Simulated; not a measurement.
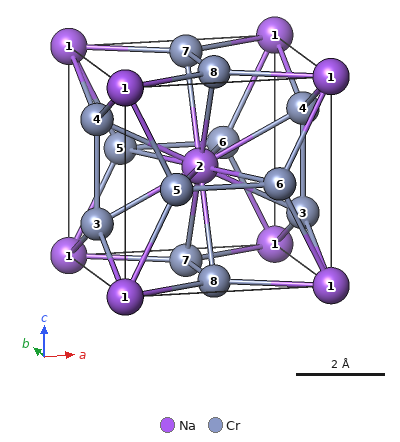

*The input geometry (ball-and-stick view of the cell of the calculation, seen slightly off an axis; atoms are numbered from 1 in the order of the input).*

# NaCr$_{3}$: single-point calculation

- system: NaCr$_{3}$ (Pm-3n, 8 atoms in the cell)
- method: DFT PBE, scalar-relativistic, plane waves, PAW, spin-polarised

The structure was made by swapping elements on the sites of another compound; it need not be a known phase. It belongs to a series of runs on one base structure; here: A15 type (Pm-3n, No. 223). Figures and captions count atoms from 1; the log counts them from 0 in places.

## The input
```yaml
crystal:
  lattice:
    - [4.8746681848, 0.0, 0.0]
    - [0.0, 4.8746681848, 0.0]
    - [0.0, 0.0, 4.8746681848]
  atoms:
    - { symbol: Na, position: [0.0, 0.0, 0.0] }
    - { symbol: Na, position: [0.5, 0.5, 0.5] }
    - { symbol: Cr, position: [0.0, 0.5, 0.25], spin: 3.0 }
    - { symbol: Cr, position: [0.0, 0.5, 0.75], spin: 3.0 }
    - { symbol: Cr, position: [0.25, 0.0, 0.5], spin: 3.0 }
    - { symbol: Cr, position: [0.75, 0.0, 0.5], spin: 3.0 }
    - { symbol: Cr, position: [0.5, 0.75, 0.0], spin: 3.0 }
    - { symbol: Cr, position: [0.5, 0.25, 0.0], spin: 3.0 }
basis:
  ecutwfc: 420
kpoints:
  mp_grid: { grid: [4, 4, 4] }
hamiltonian:
  xc: pbe
scf:
  occupations: { method: gaussian, width: 0.1 }
  lower_state_search: "off"
output:
  forces: true
  stress: true
  eigenvalues: true
  populations: true
magnetization:
  spin_polarized: true
```

Machine: 1 thread of Arm Neoverse V2, 24 GiB of memory available, shared host.

Launched with:
```bash
dft run input.yaml --threads 1 --pin off --max-ram 2560MiB --backend cpu --events-out ev --progress --plain --runs-dir out
```

## Output
```
Engine: dft, aarch64-unknown-linux-gnu
Pseudopotentials: kind: paw
Pseudopotential: Na, paw, valence charge 9, recommended cutoff 420 eV (normal), Na.paw
Pseudopotential: Cr, paw, valence charge 14, recommended cutoff 420 eV (normal), Cr.paw
Functional definition: PBE
  parameter kappa = 0.804
  parameter beta = 0.06672455060314922
  exchange = pbe_x(kappa = kappa, mu = beta*pi^2/3)
  correlation = pbe_c(beta = beta)
Crystal: 8 atoms, lattice volume = 115.834 Å³
Basis set: ecut = 420 eV, 2301 PW (Γ), exchange–correlation on 72×72×72 points (8 copies of the dense FFT grid, shifted against one another)
Bands: 72, of which v1, the nominal top of the filled ones, is band 51 counted from 1 (50 counted from 0)
Symmetry: 48 space group operations
Space group: Pm-3n (ITA 223), of the structure as read, at distance tolerance 4.9e-5 Å
Magnetic group: BNS 223.104 (UNI 1606), of the structure as read, at distance tolerance 4.9e-5 Å
k-points: 10 of 64
Non-local potential: Na, projectors of the file, l = 0: 3, l = 1: 2, l = 2: 1
Non-local potential: Cr, projectors of the file, l = 0: 3, l = 1: 2, l = 2: 3, l = 3: 1
PAW form: soft (Blöchl's): semilocal exchange-correlation on the pseudo side does not see the compensation charge
PAW one-centre angular grid: Na, 110 points (default); XC on 64 Gauss nodes
PAW one-centre angular grid: Cr, 590 points (default); XC on 64 Gauss nodes
Initial density: superposition of atomic densities (chi_scale 0.1, normalization cell, long waves kept (reshape's long-wave potential 0.00 eV rms))
Starting moments: Σ|m| = 18 μB on 6 of 8 sites
Initial wavefunctions: pseudopotential atomic-orbital guess
Functional: x = pbe(κ = 0.804, μ = 0.2195149727645171), c = pbe(β = 0.06672455060314922)
SCF iter   1: F=—  HF=-23237.638068 eV  |F-HF|=—  |Δ(HF+E_count)|=         —  Δρ=2.09e-1 (↑2.09e-1 ↓4.93e-2)  dr2=5.55e1  dr2_m=1.13e1  M=8.258 μB ∫|m|=8.266 μB  β_m=0.30  ethr=3.10e-3  ⟨swp⟩=5.5  Hψ=4305  notcnv=0
preconditioner: auto → Kerker (q_TF=auto, 2.671 Å⁻¹)  [metal: Δε(μ)=0.025 eV  Ē_g=5.004 eV  σ=0.100 eV  W_gap=0.14  n_scr=32 (ndim 8)  ℏωp=21.3 eV  f_vac=0.000  D(μ)=10.22/eV (n_scr^D=122)]
spin=Collinear: Kerker preconditioning applied to the charge; magnetization (m = ρ↑ − ρ↓) channel mixes plain (no charge-response kernel on spin).
SCF iter   2: F=—  HF=-23227.906298 eV  |F-HF|=—  |Δ(HF+E_count)|=    9.73e0  Δρ=9.39e-2 (↑9.39e-2 ↓4.22e-2)  dr2=6.65e0  dr2_m=4.26e0  M=11.280 μB ∫|m|=11.280 μB  β_m=0.30  ethr=3.10e-3  ⟨swp⟩=2.7  Hψ=3178  notcnv=0  defer=140
Mixer restart at iter 2: flushing history
spin-set hold released at iteration 2 (the charge has settled, or the pull on large starting moments outlasts its swing): the magnetisation degrees of freedom join the quasi-Newton model from the next iteration; the mixer history was flushed
SCF iter   3: F=—  HF=-23227.532397 eV  |F-HF|=—  |Δ(HF+E_count)|=   3.74e-1  Δρ=5.93e-2 (↑5.93e-2 ↓3.87e-2)  dr2=1.84e0  dr2_m=2.26e0  M=10.937 μB ∫|m|=10.938 μB  β_m=0.58  ethr=3.10e-3  ⟨swp⟩=2.2  Hψ=1991  notcnv=0  defer=127
SCF iter   4: F=—  HF=-23228.176276 eV  |F-HF|=—  |Δ(HF+E_count)|=   6.44e-1  Δρ=4.14e-2 (↑4.14e-2 ↓2.33e-2)  dr2=6.21e-1  dr2_m=1.06e0  M=8.502 μB ∫|m|=8.510 μB  β_m=0.67  ethr=1.80e-3  ⟨swp⟩=2.2  Hψ=1980  notcnv=0  defer=127
SCF iter   5: F=—  HF=-23228.519487 eV  |F-HF|=—  |Δ(HF+E_count)|=   3.43e-1  Δρ=1.51e-2 (↑8.52e-3 ↓1.51e-2)  dr2=9.02e-2  dr2_m=1.37e-1  M=6.736 μB ∫|m|=6.744 μB  β_m=0.83  ethr=6.08e-4  ⟨swp⟩=2.2  Hψ=2246  notcnv=0  defer=128
SCF iter   6: F=—  HF=-23228.715400 eV  |F-HF|=—  |Δ(HF+E_count)|=   1.96e-1  Δρ=1.85e-2 (↑1.85e-2 ↓4.96e-3)  dr2=2.67e-1  dr2_m=1.10e-1  M=4.056 μB ∫|m|=4.059 μB  β_m=0.92  ethr=8.84e-5  ⟨swp⟩=2.1  Hψ=2741  notcnv=0  defer=143
SCF iter   7: F=—  HF=-23228.737972 eV  |F-HF|=—  |Δ(HF+E_count)|=   2.26e-2  Δρ=4.28e-3 (↑4.28e-3 ↓3.71e-3)  dr2=4.16e-3  dr2_m=1.42e-2  M=3.377 μB ∫|m|=3.378 μB  β_m=0.96  ethr=8.84e-5  ⟨swp⟩=2.1  Hψ=2468  notcnv=0  defer=146
SCF iter   8: F=—  HF=-23228.752728 eV  |F-HF|=—  |Δ(HF+E_count)|=   1.48e-2  Δρ=2.79e-3 (↑2.67e-3 ↓2.79e-3)  dr2=6.60e-3  dr2_m=4.33e-3  M=2.556 μB ∫|m|=2.558 μB  β_m=0.90  ethr=4.08e-6  ⟨swp⟩=2.2  Hψ=2621  notcnv=0  defer=144
SCF iter   9: F=—  HF=-23228.755479 eV  |F-HF|=—  |Δ(HF+E_count)|=   2.75e-3  Δρ=1.19e-3 (↑1.19e-3 ↓1.17e-3)  dr2=8.30e-4  dr2_m=1.18e-3  M=2.692 μB ∫|m|=2.693 μB  β_m=0.95  ethr=4.08e-6  ⟨swp⟩=2.2  Hψ=2115  notcnv=0  defer=144
SCF iter  10: F=—  HF=-23228.758014 eV  |F-HF|=—  |Δ(HF+E_count)|=   2.54e-3  Δρ=6.23e-4 (↑6.23e-4 ↓4.79e-4)  dr2=2.11e-4  dr2_m=2.63e-4  M=2.808 μB ∫|m|=2.808 μB  β_m=0.98  ethr=8.14e-7  ⟨swp⟩=2.1  Hψ=2364  notcnv=0  defer=144
SCF iter  11: F=—  HF=-23228.759129 eV  |F-HF|=—  |Δ(HF+E_count)|=   1.12e-3  Δρ=3.66e-4 (↑2.77e-4 ↓3.66e-4)  dr2=4.01e-5  dr2_m=8.48e-5  M=2.733 μB ∫|m|=2.733 μB  β_m=0.89  ethr=2.07e-7  ⟨swp⟩=2.5  Hψ=2388  notcnv=0  defer=144
SCF iter  12: F=—  HF=-23228.759504 eV  |F-HF|=—  |Δ(HF+E_count)|=   3.75e-4  Δρ=2.36e-4 (↑1.04e-4 ↓2.36e-4)  dr2=4.68e-5  dr2_m=9.86e-6  M=2.642 μB ∫|m|=2.642 μB  β_m=0.94  ethr=3.93e-8  ⟨swp⟩=2.5  Hψ=2495  notcnv=0  defer=144
SCF iter  13: F=—  HF=-23228.759640 eV  |F-HF|=—  |Δ(HF+E_count)|=   1.36e-4  Δρ=5.61e-5 (↑3.84e-5 ↓5.61e-5)  dr2=1.72e-6  dr2_m=1.53e-6  M=2.591 μB ∫|m|=2.591 μB  β_m=0.97  ethr=3.93e-8  ⟨swp⟩=2.1  Hψ=2409  notcnv=0  defer=144
SCF iter  14: F=—  HF=-23228.759650 eV  |F-HF|=—  |Δ(HF+E_count)|=   1.04e-5  Δρ=1.49e-5 (↑1.49e-5 ↓1.41e-5)  dr2=1.55e-7  dr2_m=1.84e-7  M=2.569 μB ∫|m|=2.569 μB  β_m=0.99  ethr=1.68e-9  ⟨swp⟩=2.6  Hψ=2428  notcnv=0  defer=144
iter 15 did not close the SCF: its close was put off for a magnetic moment that had not settled (scf_convergence_deferred on its scf_iter line)
SCF iter  15: F=-23228.759651 eV  HF=-23228.759651 eV  |F-HF|=6.15e-8  |Δ(HF+E_count)|=   7.38e-7  Δρ=6.78e-6 (↑3.51e-6 ↓6.78e-6)  dr2=8.31e-8  dr2_m=1.46e-8  M=2.563 μB ∫|m|=2.563 μB  β_m=0.99  ethr=9.80e-11  ⟨swp⟩=10.1  Hψ=5875  notcnv=0
SCF iter  16: F=-23228.759651 eV  HF=-23228.759651 eV  |F-HF|=3.97e-8  |Δ(HF+E_count)|=   4.59e-8  Δρ=3.89e-6 (↑3.89e-6 ↓3.17e-6)  dr2=4.15e-8  dr2_m=8.27e-10  M=2.560 μB ∫|m|=2.560 μB  ethr=8.14e-11  ⟨swp⟩=1.1  Hψ=3884  notcnv=0
SCF 1 converged in 16 iterations: F = -23228.759651 eV  dr2 = 4.15e-8
  greatest PAW one-centre occupation: 1.000 electrons in one spin orbital (limit 2), on the Cr atom at site 7 (counted from 0), in its partial waves of l = 0
```

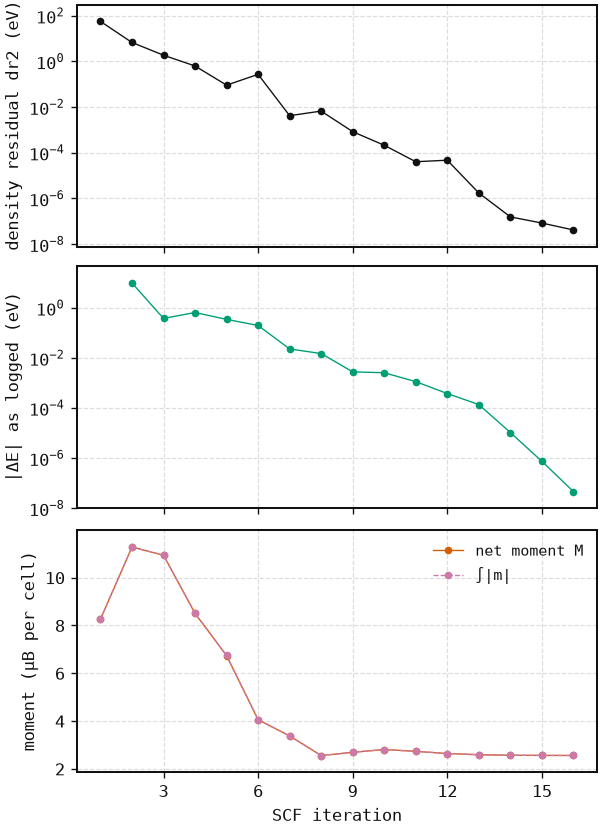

*Convergence of the self-consistent field: density residual dr2, size of the energy change and magnetic moment against the SCF iteration.*

The residual comes down, with one marked jump up, by a factor of about 3, at step 6. The net moment goes from 8.3 to 2.6 μB per cell, with excursions between 2.6 and 11.3 on the way.

```
SCF converged after 16 iterations
Magnetization: 2.5598 μB (52.2799 up, 49.7201 down)
Absolute magnetization: 2.5599 μB (∫|ρ↑−ρ↓|, with the PAW one-centre terms)
Spin contamination: 0.0319 ħ² per cell (⟨S²⟩ above its minimum at these occupations)
Per-site moments (μB) at R_I (Å): [(0.020301690093184627, 1.1240717223623569), (0.020301690093184784, 1.1240717223623569), (0.33934703208490263, 1.005400313115), (0.33934703208490247, 1.005400313115), (0.3393470320849026, 1.005400313115), (0.3393470320849025, 1.005400313115), (0.3393470320849025, 1.005400313115), (0.3393470320849028, 1.005400313115)]
Free energy (F): -23228.759651 eV
Harris-Foulkes:  -23228.759651 eV  (|F-HF|=3.97e-8)
Internal energy: -23228.674265 eV  (E = F + TS)
E sigma→0 (E₀):  -23228.716958 eV
Entropy (-TS):   -0.085386 eV (-10.673 meV/atom)
Fermi energy:    12.573220 eV
--- Per-component energies (eV) ---
  E_band       = -1636.740889
  E_kinetic    = 2286.229566
  E_local      = -10818.397078  (includes V_loc(G=0)·N_el)
  E_nonlocal   = 712.897229
  E_hartree    = 4429.133290
  E_xc         = -906.939144
  E_vxc        = -1156.821444  (∫ρ·V_xc dr)
  E_paw        = -7698.350255  (= ΣΔE_a)
  E_vpaw       = -1518.943226  (= ΣTr[D̂ρ^β])
  E_aug_tail   = 0.002458  (compensation charges beyond the density's cutoff)
  E_ewald      = -11233.250331
  E_smearing   = -0.085386  (= −TS)
  E_closure    = -0.000000  (closes the sum)
  Σ components = -23228.759651   (vs F -23228.759651, Δ=0.00e0)
--- Forces (eV/Å), atoms counted from 1 ---
  atom   1  Na     0.00000000    -0.00000000     0.00000000
  atom   2  Na     0.00000000    -0.00000000     0.00000000
  atom   3  Cr    -0.00000000     0.00000000    -0.00000000
  atom   4  Cr    -0.00000000     0.00000000     0.00000000
  atom   5  Cr     0.00000000    -0.00000000     0.00000000
  atom   6  Cr    -0.00000000     0.00000000     0.00000000
  atom   7  Cr     0.00000000     0.00000000     0.00000000
  atom   8  Cr    -0.00000000     0.00000000     0.00000000
  max |Σ_I F_I| component: 1.97e-17 eV/Å
--- Stress (GPa, compression-positive) ---
       -9.164873       0.000000      -0.000000
        0.000000      -9.164873       0.000000
        0.000000       0.000000      -9.164873
  P = ⅓ Tr σ = -9.1649 GPa (-91.649 kbar)
--- Band table (eV; the first three rows and the last of 20) ---
  k-point 0 ↑: bands = ["-58.9708", "-58.9457", "-58.9457", "-58.8550", "-58.8550", "-58.8550", "-38.0599", "-38.0597", "-30.5403", "-30.5403", "-30.4874", "-30.3829", "-30.3829", "-30.3829", "-30.2621", "-30.2621", "-30.2621", "-30.2616", "-30.2616", "-30.2616", "-30.2271", "-30.2271", "-30.2271", "-29.8450", "-29.8450", "-29.8450", "-10.0480", "-10.0480", "-10.0480", "-10.0412", "-10.0412", "-10.0412", "6.3750", "9.9262", "9.9262", "10.4072", "10.4072", "10.4072", "10.6952", "10.7779", "11.2614", "11.2614", "11.2614", "11.4387", "11.7765", "11.7765", "11.7765", "11.8330", "11.8330", "11.8330", "11.9599", "11.9599", "13.3292", "13.3292", "13.3292", "13.8363", "13.8363", "14.0818", "14.0818", "14.0818", "14.0984", "14.0984", "14.0984", "14.7821", "14.7821", "15.9374", "15.9374", "15.9374", "18.0779", "20.2169", "20.2169", "20.2169"]
  k-point 1 ↑: bands = ["-58.9648", "-58.9485", "-58.9349", "-58.8694", "-58.8550", "-58.8550", "-38.0600", "-38.0598", "-30.5378", "-30.5201", "-30.4201", "-30.3800", "-30.3800", "-30.3609", "-30.2797", "-30.2797", "-30.2770", "-30.2565", "-30.2417", "-30.2417", "-30.2324", "-30.2324", "-30.2322", "-29.9466", "-29.8451", "-29.8451", "-10.0489", "-10.0466", "-10.0466", "-10.0443", "-10.0416", "-10.0416", "6.8154", "9.4322", "10.0857", "10.1005", "10.4988", "10.4988", "10.9240", "10.9848", "11.1073", "11.1666", "11.1666", "11.4815", "11.4815", "11.5231", "11.5318", "11.8165", "12.1117", "12.1834", "12.3893", "12.3893", "13.1696", "13.2905", "13.2905", "13.6413", "13.6938", "14.0322", "14.0536", "14.0536", "14.0962", "14.0962", "14.1827", "14.2036", "14.8585", "15.6814", "15.6814", "15.9949", "18.9718", "19.1274", "19.1274", "19.7967"]
  k-point 2 ↑: bands = ["-58.9555", "-58.9555", "-58.9034", "-58.9034", "-58.8550", "-58.8550", "-38.0601", "-38.0601", "-30.5297", "-30.5297", "-30.3773", "-30.3773", "-30.3160", "-30.3160", "-30.2842", "-30.2842", "-30.2444", "-30.2444", "-30.2430", "-30.2430", "-30.2293", "-30.2293", "-30.1878", "-30.1878", "-29.8452", "-29.8452", "-10.0486", "-10.0486", "-10.0447", "-10.0447", "-10.0426", "-10.0426", "8.0116", "8.0116", "10.0239", "10.0239", "10.6422", "10.6422", "10.8833", "10.8833", "10.9821", "10.9821", "11.7041", "11.7041", "11.7637", "11.7637", "11.8071", "11.8071", "12.2020", "12.2020", "12.2892", "12.2892", "13.0016", "13.0016", "13.2967", "13.2967", "13.5461", "13.5461", "14.0821", "14.0821", "14.2492", "14.2492", "14.5174", "14.5174", "15.0269", "15.0269", "15.3546", "15.3546", "18.5629", "18.5629", "19.0306", "19.0306"]
  k-point 9 ↓: bands = ["-58.5378", "-58.5378", "-58.5378", "-58.5378", "-58.5378", "-58.5378", "-38.0506", "-38.0506", "-29.9454", "-29.9454", "-29.9454", "-29.9454", "-29.9454", "-29.9454", "-29.9412", "-29.9412", "-29.8546", "-29.8546", "-29.8546", "-29.8546", "-29.8546", "-29.8546", "-29.8371", "-29.8371", "-29.8371", "-29.8371", "-10.0352", "-10.0352", "-10.0352", "-10.0352", "-10.0352", "-10.0352", "10.3185", "10.3185", "10.3185", "10.3185", "10.3185", "10.3185", "10.9056", "10.9056", "11.9008", "11.9008", "11.9008", "11.9008", "11.9008", "11.9008", "12.5543", "12.5543", "12.5543", "12.5543", "12.5769", "12.5769", "12.5769", "12.5769", "12.5769", "12.5769", "13.8734", "13.8734", "13.8734", "13.8734", "13.8734", "13.8734", "14.9501", "14.9501", "14.9501", "14.9501", "14.9501", "14.9501", "15.5414", "15.5414", "24.3712", "24.3712"]
--- Löwdin populations: 8 sites ---
  site symbol       q [e]    m [muB]
     0     Na      8.6137     0.0002
     1     Na      8.6137     0.0002
     2     Cr     14.0266     0.4139
     3     Cr     14.0266     0.4139
     4     Cr     14.0266     0.4139
     5     Cr     14.0266     0.4139
     6     Cr     14.0266     0.4139
     7     Cr     14.0266     0.4139
  spilling = 0.006009 (of n_electrons = 102.000000)
```

## File populations.tsv
```
# site	symbol	l	j	q_up	q_dn
# orbitals = lowdin
# n_electrons = 102.000000
# spilling = 0.006009
0	Na	0_2S	-	0.984699	0.984361
0	Na	0_3S	-	0.325316	0.326950
0	Na	1_2P	-	2.996935	2.995464
1	Na	0_2S	-	0.984699	0.984361
1	Na	0_3S	-	0.325316	0.326950
1	Na	1_2P	-	2.996935	2.995464
2	Cr	0_3S	-	0.993817	0.993817
2	Cr	0_4S	-	0.395854	0.388189
2	Cr	1_3P	-	2.996672	2.996167
2	Cr	2_3D	-	2.833900	2.428197
3	Cr	0_3S	-	0.993817	0.993817
3	Cr	0_4S	-	0.395854	0.388189
3	Cr	1_3P	-	2.996672	2.996167
3	Cr	2_3D	-	2.833900	2.428197
4	Cr	0_3S	-	0.993817	0.993817
4	Cr	0_4S	-	0.395854	0.388189
4	Cr	1_3P	-	2.996672	2.996167
4	Cr	2_3D	-	2.833900	2.428197
5	Cr	0_3S	-	0.993817	0.993817
5	Cr	0_4S	-	0.395854	0.388189
5	Cr	1_3P	-	2.996672	2.996167
5	Cr	2_3D	-	2.833900	2.428197
6	Cr	0_3S	-	0.993817	0.993817
6	Cr	0_4S	-	0.395854	0.388189
6	Cr	1_3P	-	2.996672	2.996167
6	Cr	2_3D	-	2.833900	2.428197
7	Cr	0_3S	-	0.993817	0.993817
7	Cr	0_4S	-	0.395854	0.388189
7	Cr	1_3P	-	2.996672	2.996167
7	Cr	2_3D	-	2.833900	2.428197
```

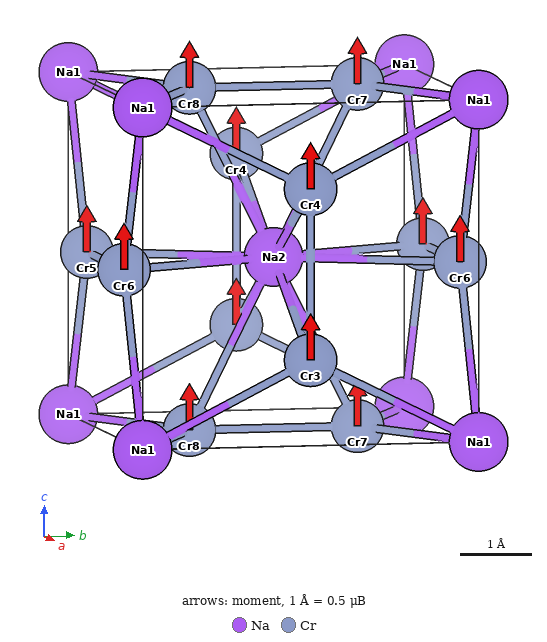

*Magnetic moments of the sites as red arrows (ball-and-stick view of the cell of the calculation, seen slightly off an axis; atoms are numbered from 1 in the order of the input); small moments hardly show. The run is collinear, so the axis drawn is arbitrary.*

Site moments: all 6 Cr atoms (0.34 μB). They are counted near the atoms and needn't add up to the moment of the cell.

## Results in brief

| quantity | value |
| --- | --- |
| outcome | converged |
| space group (tolerance 0.01 Å) | Pm-3n (223) |
| electrons treated | 102 |
| free energy | −23228.7597 eV |
| Fermi energy | 12.573 eV |
| gap on the k-point mesh | none (metallic) |
| net moment of the cell | 2.56 μB |
| integrated absolute moment | 2.56 μB |
| pressure | −9.16 GPa |
| largest force (length of the vector) | under 0.001 eV/Å |
| wall time | 22 s |
| peak memory | 0.46 GiB |

The cell is under a tension of 9.2 GPa at this level, so it is not at its equilibrium volume.
